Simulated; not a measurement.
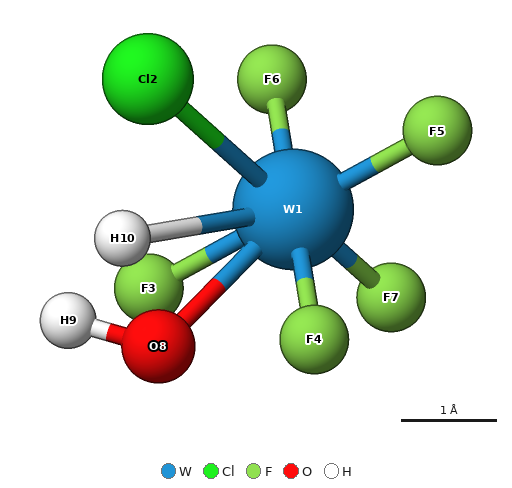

Fig. 1: The input geometry (ball-and-stick view, seen at a tilt; atoms are numbered from 1 in the order of the input). Sticks mark near contacts. Bond lengths as drawn: Cl–W 2.74 Å, F–W 1.85 Å, H–O 1.01 Å, H–W 2.44 Å and O–W 2.24 Å.

# WH$_{2}$ClOF$_{5}$: geometry relaxation

- system: WH$_{2}$ClOF$_{5}$
- method: RKS B3LYP-D4/def2-SVP

The input holds or restrains some coordinates. It belongs to a series of runs on one base structure; here: pulled along the bonds that form and break, towards end A. Figures and captions count atoms from 1; the log counts them from 0 in places.

### Output
```
The last accepted step is kept in [file] (removed where the run ends without a failure and the disk answers)
Engine: dft, aarch64-unknown-linux-gnu
Functional definition: B3LYP
  parameter a0 = 0.2
  parameter ax = 0.72
  parameter ac = 0.81
  exchange = (1 - a0 - ax)*slater_x + ax*b88_x + a0*exact_x
  correlation = (1 - ac)*vwn_rpa_c + ac*lyp_c
1463 factors; integrals over basis functions are off by at most 3.6e-4 eV
mean field evaluation 1: about -29973.8403 eV, gradient 1.1e2 eV
mean field evaluation 2: about -29620.9281 eV, gradient 3.7e2 eV
mean field evaluation 4: about -29985.5474 eV, gradient 7.5e1 eV
mean field evaluation 8: about -29995.5290 eV, gradient 7.0e-1 eV
mean field evaluation 16: about -29995.6561 eV, gradient 1.4e-2 eV
mean field -29995.65605147 eV, -1102.3200281055 hartree, gradient 6.3e-5 eV, S^2 0.000000; 0 other end points of the search recorded, 0 dependent functions left out
the calculation of the forces begins
reference -29995.65637163 eV, -1102.3200398712 hartree; 43, 43 occupied and 101, 101 virtual orbitals, 1463 factors
relax step   1: F+E_penalty+E_count = -29996.11684459 eV  Δ(F+E_penalty+E_count) = +0.000e0 eV  max|allowed force component| = 1.379e1 eV/Å  E_restraint = 27.07206812 eV  max|allowed force component, restraints' pulls added| = 3.189e1 eV/Å  Δτ_max = 0.0000 Å  (41 SCF iters, accepted)
  distance W 0 - O 7 = 2.2400 Å
  distance H 9 - Cl 1 = 1.7078 Å
  distance W 0 - Cl 1 = 2.7400 Å
  distance H 9 - O 7 = 1.3691 Å
these checks for a lower state are left out or cut short: starts, cluster_reference, orbital_swaps, neighbouring_geometries, increment
1463 factors; integrals over basis functions are off by at most 4.7e-4 eV
mean field evaluation 32: about -29999.0525 eV, gradient 8.1e-4 eV
mean field -29999.05250980 eV, -1102.4448456472 hartree, gradient 1.5e-5 eV, S^2 0.000000; 0 other end points of the search recorded, 0 dependent functions left out
[... from here on the field's lines of each further geometry are left out, up to the last ...]
relax step   2: F+E_penalty+E_count = -29999.50554325 eV  Δ(F+E_penalty+E_count) = -3.389e0 eV  max|allowed force component| = 9.730e0 eV/Å  E_restraint = 13.62841376 eV  max|allowed force component, restraints' pulls added| = 2.041e1 eV/Å  Δτ_max = 0.1949 Å  (53 SCF iters, accepted)
relax step   3: F+E_penalty+E_count = -30001.43355678 eV  Δ(F+E_penalty+E_count) = -1.928e0 eV  max|allowed force component| = 5.610e0 eV/Å  E_restraint = 4.81533262 eV  max|allowed force component, restraints' pulls added| = 9.516e0 eV/Å  Δτ_max = 0.1949 Å  (52 SCF iters, accepted)
relax step   4: F+E_penalty+E_count = -30002.77754673 eV  Δ(F+E_penalty+E_count) = -1.344e0 eV  max|allowed force component| = 4.163e0 eV/Å  E_restraint = 1.04175357 eV  max|allowed force component, restraints' pulls added| = 6.539e0 eV/Å  Δτ_max = 0.1952 Å  (45 SCF iters, accepted)
relax step   5: F+E_penalty+E_count = -30003.92770755 eV  Δ(F+E_penalty+E_count) = -1.150e0 eV  max|allowed force component| = 1.539e0 eV/Å  E_restraint = 0.02123734 eV  max|allowed force component, restraints' pulls added| = 1.502e0 eV/Å  Δτ_max = 0.1927 Å  (43 SCF iters, accepted)
relax step   6: F+E_penalty+E_count = -30004.32262943 eV  Δ(F+E_penalty+E_count) = -3.949e-1 eV  max|allowed force component| = 1.509e0 eV/Å  E_restraint = 0.04246436 eV  max|allowed force component, restraints' pulls added| = 1.783e0 eV/Å  Δτ_max = 0.1949 Å  (43 SCF iters, accepted)
relax step   7: F+E_penalty+E_count = -30004.50995259 eV  Δ(F+E_penalty+E_count) = -1.873e-1 eV  max|allowed force component| = 1.080e0 eV/Å  E_restraint = 0.01848807 eV  max|allowed force component, restraints' pulls added| = 4.751e-1 eV/Å  Δτ_max = 0.1999 Å  (41 SCF iters, accepted)
relax step   8: F+E_penalty+E_count = -30004.52463065 eV  Δ(F+E_penalty+E_count) = -1.468e-2 eV  max|allowed force component| = 1.125e0 eV/Å  E_restraint = 0.02166203 eV  max|allowed force component, restraints' pulls added| = 3.308e-1 eV/Å  Δτ_max = 0.1988 Å  (40 SCF iters, accepted)
relax step   9: F+E_penalty+E_count = -30004.55295350 eV  Δ(F+E_penalty+E_count) = -2.832e-2 eV  max|allowed force component| = 8.503e-1 eV/Å  E_restraint = 0.02224221 eV  max|allowed force component, restraints' pulls added| = 1.722e-1 eV/Å  Δτ_max = 0.2000 Å  (33 SCF iters, accepted)
the calculation of the forces begins
reference -30004.11669784 eV, -1102.6309511250 hartree; 43, 43 occupied and 101, 101 virtual orbitals, 1466 factors
relax step  10: F+E_penalty+E_count = -30004.55429960 eV  Δ(F+E_penalty+E_count) = -1.346e-3 eV  max|allowed force component| = 8.400e-1 eV/Å  E_restraint = 0.02318574 eV  max|allowed force component, restraints' pulls added| = 1.165e-1 eV/Å  Δτ_max = 0.0199 Å  (35 SCF iters, accepted)
```

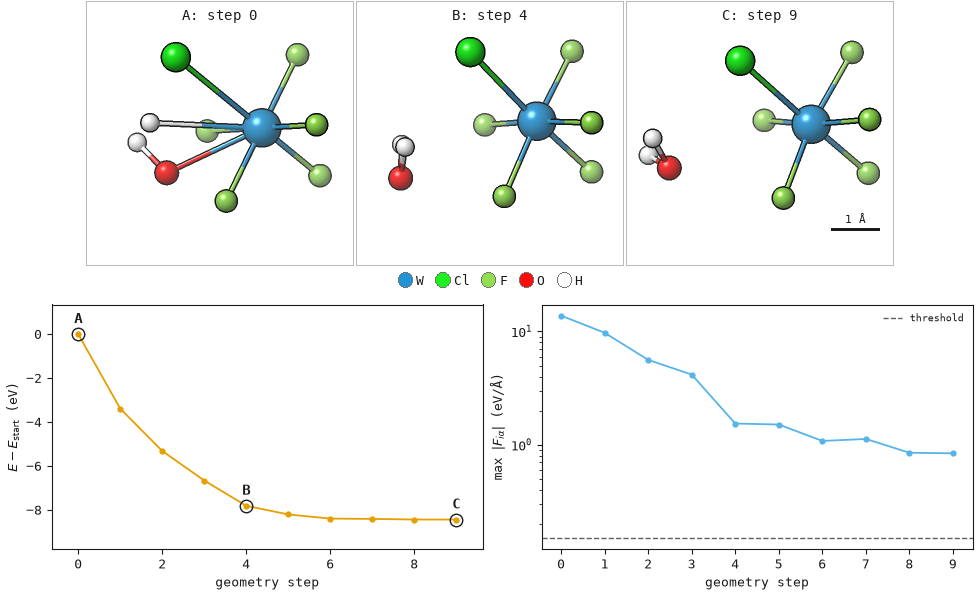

Fig. 2: Frames of the restrained relaxation (ball-and-stick view, seen at a tilt) above the curves, on which the letters mark them (the first geometry is step 0 here and step 1 in the log).

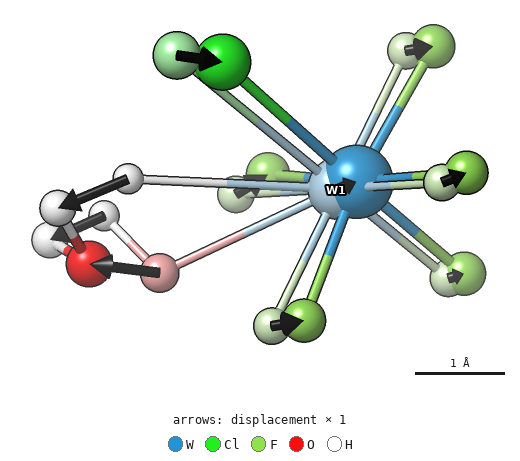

Fig. 3: Start (faint) and end (solid) with the displacements as black arrows, at true length (ball-and-stick view, seen at a tilt). The two geometries are laid on each other by the best rigid fit. After 9 geometry steps the energy has fallen by 8.437 eV. Largest force component: 14 eV/Å at the start, 0.84 eV/Å at the end. H10 moves most after the best rigid fit: 0.86 Å. Largest moves by element: H 0.86 Å, O 0.81 Å, Cl 0.54 Å, F 0.43 Å, W 0.22 Å. Among the contacts that change: W1–H10 2.440 → 3.413 Å, W1–O8 2.240 → 3.148 Å, O8–H10 1.369 → 0.984 Å, W1–Cl2 2.740 → 2.362 Å. New bonds form: O8–H10 (1.37 → 0.98 Å). Bonds break: W1–O8 (2.24 → 3.15 Å). Among the angles that change: F3–W1–F4 90.0° → 102.9°, F3–W1–F5 180.0° → 169.0°, F4–W1–F6 180.0° → 170.2°. (Atoms are counted from 1 in the order of the input.)

```
  distance W 0 - O 7 = 3.1478 Å
  distance H 9 - Cl 1 = 2.5734 Å
  distance W 0 - Cl 1 = 2.3618 Å
  distance H 9 - O 7 = 0.9839 Å
1466 factors; integrals over basis functions are off by at most 7.9e-4 eV
mean field -30004.11636662 eV, -1102.6309389529 hartree, gradient 2.6e-5 eV, S^2 0.000000; 1 other end points of the search recorded, 0 dependent functions left out
the calculation of the forces begins
reference -30004.11669784 eV, -1102.6309511250 hartree; 43, 43 occupied and 101, 101 virtual orbitals, 1466 factors
Total energy: -30004.55463082 eV, -1102.6470448651 hartree
Atom 0 at    -0.164311    -0.139025    -0.051594 Å, force    -0.048800    -0.259749     0.728782 eV/Å
Atom 1 at    -0.205327    -0.152173     2.309851 Å, force    -0.054898    -0.072796    -0.840033 eV/Å
Atom 2 at     1.672094    -0.377978    -0.150522 Å, force    -0.109915     0.036049     0.005198 eV/Å
Atom 3 at    -0.346321     1.689914    -0.154281 Å, force     0.001847     0.040359    -0.021332 eV/Å
Atom 4 at    -2.018471    -0.224004    -0.097176 Å, force     0.032952    -0.004735    -0.003059 eV/Å
Atom 5 at    -0.275855    -1.993795    -0.067749 Å, force    -0.031679     0.004638     0.017235 eV/Å
Atom 6 at    -0.153885    -0.159248    -1.908905 Å, force    -0.004785     0.032511     0.016735 eV/Å
Atom 7 at     1.873260     1.837051     1.309216 Å, force    -0.121527     0.066893     0.834983 eV/Å
Atom 8 at     2.776718     1.493029     1.334674 Å, force     0.026210    -0.007580    -0.010746 eV/Å
Atom 9 at     1.555898     1.722630     2.233486 Å, force     0.310596     0.164409    -0.727762 eV/Å
Dipole moment:     0.385681     0.081413     0.425477 e Å
```

### Trajectory as extended XYZ (Å, eV, eV/Å), 10 frames, from step=1 to step=10
```
10
Properties=species:S:1:pos:R:3:forces:R:3 step=1 energy=-29996.11685
W     0.0000    0.0000    0.0000    1.0498   1.9276   1.1421
Cl    0.0000    0.0000    2.7400    0.4641   0.3920  -1.8637
F     1.8500    0.0000    0.0000    3.0111 -10.5709  -5.9056
F     0.0000    1.8500    0.0000  -10.4598   2.6550  -5.7925
F    -1.8500    0.0000    0.0000   -0.0680  -0.0677   0.3498
F     0.0000   -1.8500    0.0000   -0.0198  -0.3135   0.3159
F     0.0000    0.0000   -1.8500    0.0564   0.0254   0.2374
O     1.4721    1.5335    0.7063    5.5255   3.5229  13.7922
H     2.2027    1.0805    1.2365    1.1708   1.1645  -1.0773
H     1.0390    1.0824    1.9242   -0.7299   1.2646  -1.1984
10
Properties=species:S:1:pos:R:3:forces:R:3 step=2 energy=-29999.50554
W    -0.0584   -0.0563    0.0278    3.8782   4.7020   0.7548
Cl   -0.0831   -0.0873    2.7127    0.0289  -0.0594  -2.2623
F     1.8517   -0.0582   -0.0328   -0.5479  -5.3617  -2.8746
F    -0.0550    1.8524   -0.0307   -5.6798  -0.9612  -3.0602
F    -1.8649   -0.0027    0.0036   -1.2889  -0.2466   0.1371
F    -0.0024   -1.8661    0.0032   -0.2009  -1.3178   0.1083
F    -0.0011   -0.0013   -1.8416   -0.2329  -0.2774   0.8570
O     1.5640    1.6445    0.8374    1.6536   0.3396   9.7301
H     2.2374    1.0817    1.2438    2.6027   0.4657  -0.9900
H     1.1256    1.1896    1.8335   -0.2129   2.7169  -2.4001
10
Properties=species:S:1:pos:R:3:forces:R:3 step=3 energy=-30001.43356
W    -0.1103   -0.1061    0.0573    4.8716   5.6096   0.1571
Cl   -0.1732   -0.1857    2.6521    0.0453   0.0018  -2.5127
F     1.8239   -0.0894   -0.0457   -1.7932  -2.8390  -1.1318
F    -0.0907    1.8204   -0.0464   -2.9897  -2.2244  -1.2455
F    -1.8890   -0.0075    0.0029   -2.2803  -0.3372  -0.0264
F    -0.0069   -1.8889    0.0022   -0.2735  -2.2108  -0.0605
F    -0.0072   -0.0079   -1.8257   -0.4294  -0.4927   1.1733
O     1.6640    1.7489    0.9682    1.2037   0.4467   4.7293
H     2.2847    1.0789    1.2348    3.0295  -0.0363  -1.1141
H     1.2184    1.3337    1.7574   -1.3842   2.0824   0.0313
10
Properties=species:S:1:pos:R:3:forces:R:3 step=4 energy=-30002.77755
W    -0.1382   -0.1286    0.0751    3.7756   4.1626  -0.2812
Cl   -0.2444   -0.2691    2.5503    0.2071   0.2275  -2.0886
F     1.7820   -0.1204   -0.0478   -1.7076  -1.4245  -0.1612
F    -0.1205    1.7731   -0.0500   -1.4391  -1.9761  -0.1950
F    -1.9279   -0.0181    0.0008   -1.8149  -0.4091  -0.1213
F    -0.0166   -1.9237    0.0000   -0.3600  -1.6829  -0.1635
F    -0.0209   -0.0239   -1.8034   -0.5069  -0.5576   0.9484
O     1.7897    1.8620    1.0655    1.7692  -0.3216   2.0089
H     2.3477    1.0790    1.2085    1.7082   0.7109  -1.1119
H     1.2628    1.4661    1.7579   -1.6317   1.2707   1.1653
10
Properties=species:S:1:pos:R:3:forces:R:3 step=5 energy=-30003.92771
W    -0.1443   -0.1282    0.0580    1.3177   1.1097  -0.0983
Cl   -0.2754   -0.3197    2.4202    0.2471   0.3323  -1.0326
F     1.7341   -0.1736   -0.0281   -0.6673  -0.5063   0.0802
F    -0.1620    1.7226   -0.0291   -0.4919  -0.5218   0.0950
F    -1.9688   -0.0562   -0.0154   -0.7325  -0.3868  -0.1373
F    -0.0545   -1.9577   -0.0213   -0.4000  -0.6718  -0.1881
F    -0.0637   -0.0691   -1.8001   -0.3146  -0.3184   0.1965
O     1.9290    1.9529    1.1630    0.8102  -1.5387   1.4518
H     2.4297    1.0958    1.1836    0.3330   1.4175  -0.5022
H     1.2897    1.6295    1.8261   -0.1015   1.0844   0.1349
10
Properties=species:S:1:pos:R:3:forces:R:3 step=6 energy=-30004.32263
W    -0.1409   -0.1246    0.0174    0.1572  -0.0174   0.3234
Cl   -0.2423   -0.2586    2.3744    0.1216   0.1464  -0.8975
F     1.7210   -0.2280   -0.0231   -0.3297  -0.2601  -0.0988
F    -0.2316    1.7134   -0.0369   -0.2361  -0.1553  -0.0758
F    -1.9872   -0.1309   -0.0567   -0.0973  -0.2480   0.0209
F    -0.1246   -1.9750   -0.0744   -0.2612  -0.0747   0.0355
F    -0.1160   -0.1198   -1.8358   -0.0051   0.0065   0.0102
O     1.9499    1.9545    1.2062    0.2250  -1.1440   1.5089
H     2.5142    1.1438    1.2087   -0.1640   1.0452  -0.1749
H     1.3713    1.7217    1.9772    0.5895   0.7015  -0.6518
10
Properties=species:S:1:pos:R:3:forces:R:3 step=7 energy=-30004.50995
W    -0.1432   -0.1327   -0.0340   -0.2081  -0.2109   0.8061
Cl   -0.1658   -0.1883    2.3307   -0.0515  -0.0331  -0.8584
F     1.6978   -0.3485   -0.0792   -0.0269  -0.0287  -0.1076
F    -0.3040    1.7009   -0.0916   -0.1517  -0.0862  -0.1419
F    -1.9989   -0.1970   -0.0614    0.1088  -0.0829   0.0037
F    -0.2314   -1.9904   -0.0951   -0.1070   0.1278   0.0292
F    -0.1262   -0.1228   -1.8876    0.0419   0.0440  -0.0068
O     1.8875    1.9043    1.2461    0.2435  -0.3893   1.0802
H     2.6347    1.2757    1.2986   -0.2794   0.4108  -0.0431
H     1.4633    1.7953    2.1305    0.4304   0.2484  -0.7615
10
Properties=species:S:1:pos:R:3:forces:R:3 step=8 energy=-30004.52463
W    -0.1748   -0.1152   -0.0605    0.0919  -0.4467   0.7450
Cl   -0.1903   -0.1075    2.3029   -0.1022  -0.0775  -0.8627
F     1.6699   -0.2643   -0.1799   -0.2175  -0.1262  -0.1114
F    -0.4270    1.7037   -0.1843    0.1100   0.1352   0.0510
F    -2.0241   -0.2740   -0.0886    0.0249  -0.0049   0.0079
F    -0.2007   -1.9745   -0.0468   -0.0391   0.0524   0.0214
F    -0.1866   -0.1719   -1.9161   -0.0133   0.0508  -0.0027
O     1.9375    1.7919    1.2936   -0.0200   0.1597   1.1248
H     2.7698    1.3100    1.4404   -0.1847   0.1217  -0.1680
H     1.5402    1.7981    2.1963    0.3499   0.1355  -0.8053
10
Properties=species:S:1:pos:R:3:forces:R:3 step=9 energy=-30004.55295
W    -0.1589   -0.1418   -0.0505   -0.3289  -0.0189   0.7706
Cl   -0.2072   -0.1536    2.3116   -0.0347  -0.0605  -0.8398
F     1.6706   -0.3718   -0.1500    0.1391  -0.0228  -0.0065
F    -0.3405    1.6906   -0.1581    0.0007  -0.0732   0.0148
F    -2.0122   -0.2270   -0.0940   -0.0169   0.0030  -0.0076
F    -0.2749   -1.9953   -0.0639    0.0072  -0.0218  -0.0104
F    -0.1554   -0.1499   -1.9067    0.0091  -0.0203  -0.0257
O     1.8734    1.8440    1.3089   -0.0580   0.0117   0.8503
H     2.7695    1.4756    1.3282   -0.0750   0.0383   0.0213
H     1.5494    1.7256    2.2315    0.3574   0.1646  -0.7669
10
Properties=species:S:1:pos:R:3:forces:R:3 step=10 energy=-30004.55430
W    -0.1643   -0.1390   -0.0516   -0.0488  -0.2597   0.7288
Cl   -0.2053   -0.1522    2.3099   -0.0549  -0.0728  -0.8400
F     1.6721   -0.3780   -0.1505   -0.1099   0.0360   0.0052
F    -0.3463    1.6899   -0.1543    0.0018   0.0404  -0.0213
F    -2.0185   -0.2240   -0.0972    0.0330  -0.0047  -0.0031
F    -0.2759   -1.9938   -0.0677   -0.0317   0.0046   0.0172
F    -0.1539   -0.1592   -1.9089   -0.0048   0.0325   0.0167
O     1.8733    1.8371    1.3092   -0.1215   0.0669   0.8350
H     2.7767    1.4930    1.3347    0.0262  -0.0076  -0.0107
H     1.5559    1.7226    2.2335    0.3106   0.1644  -0.7278
```

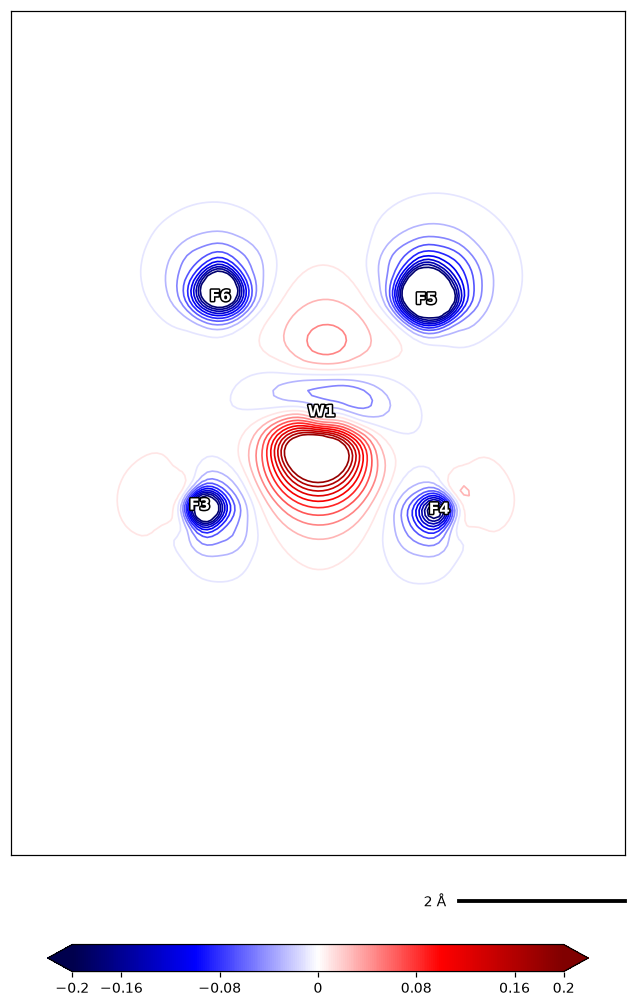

Fig. 4: One frontier orbital on the plane of atoms F3, W1 and F4 (values in Å⁻³ᐟ²; the overall sign is arbitrary). The LUMO, at −5.17 eV. By Hirshfeld shares it lies mainly on W1 (65 %) and Cl2 (10 %).

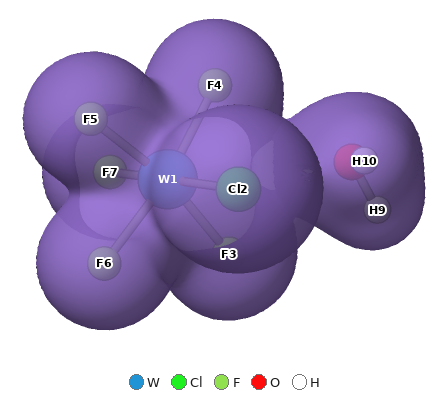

Fig. 5: Isosurface of the total electron density at 0.1 e/Å³ (purple), seen from the side. At this value the surface is in one piece. It is pinched off along the W···O (3.15 Å) contacts. On the grid the lowest density along these lines, outside the cores, is 0.08 e/Å³ (W···O, 3.15 Å), 1.1 e/Å³ (W–F, 1.84 Å), 0.6 e/Å³ (W–Cl, 2.36 Å) and 2.3 e/Å³ (O–H, 0.97 Å).

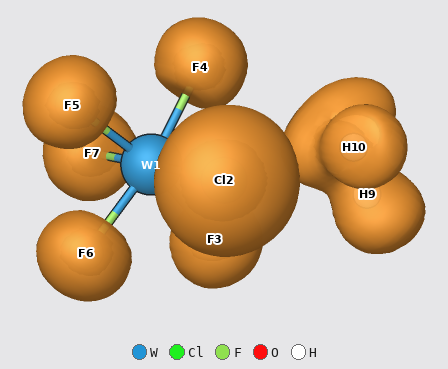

Fig. 6: Isosurface of the electron localisation function at 0.75 (orange), seen from the side. Core shells and regions of very low density are left out. Along the contacts the grid gives the following. W1···O8 (3.15 Å): the ELF is only about 0 between them. W–F (1.84 Å): the ELF peaks at about 0.80 in the valence shell of F, 0.5 Å from its nucleus, and drops to about 0.25 between the two atoms.

The run was set up as follows.

### Input file
```yaml
crystal:
  periodic: [false, false, false]
  atoms:
    - { symbol: W, position_ang: [0.0, 0.0, 0.0] }
    - { symbol: Cl, position_ang: [0.0, 0.0, 2.74] }
    - { symbol: F, position_ang: [1.85, 0.0, 0.0] }
    - { symbol: F, position_ang: [0.0, 1.85, 0.0] }
    - { symbol: F, position_ang: [-1.85, 0.0, 0.0] }
    - { symbol: F, position_ang: [0.0, -1.85, 0.0] }
    - { symbol: F, position_ang: [0.0, 0.0, -1.85] }
    - { symbol: O, position_ang: [1.4721, 1.5335, 0.7063] }
    - { symbol: H, position_ang: [2.2027, 1.0805, 1.2365] }
    - { symbol: H, position_ang: [1.039, 1.0824, 1.9242] }
basis:
  gaussian: { orbitals: def2-SVP }
hamiltonian:
  xc: b3lyp
  dispersion: d4
relax:
  f_tol: 0.15
  max_steps: 25
  restrain:
    - { distance: [0, 7], at: 3.14, k: 30.0 }
    - { distance: [9, 1], at: 2.57, k: 30.0 }
    - { distance: [0, 1], at: 2.39, k: 30.0 }
    - { distance: [9, 7], at: 1.01, k: 30.0 }
output:
  orbitals: {}
```

Run as:
```bash
dft run input.yaml --threads 4 --pin off --max-ram 5120MiB --backend cpu --events-out ev --progress --plain --runs-dir out
```

### Results in brief

| quantity | value |
| --- | --- |
| outcome | converged under the restraints of the input |
| total energy | −30004.5546 eV |
| mean-field energy | −30004.1167 eV |
| largest force (length of the vector) at the end, held atoms and coordinates included | 0.846 eV/Å |
| hardware | 4 threads of Arm Neoverse N1, 24 GiB of memory available, shared host |
| wall time | 73 s (CPU time 4.6 min) |
| peak memory | 0.47 GiB |
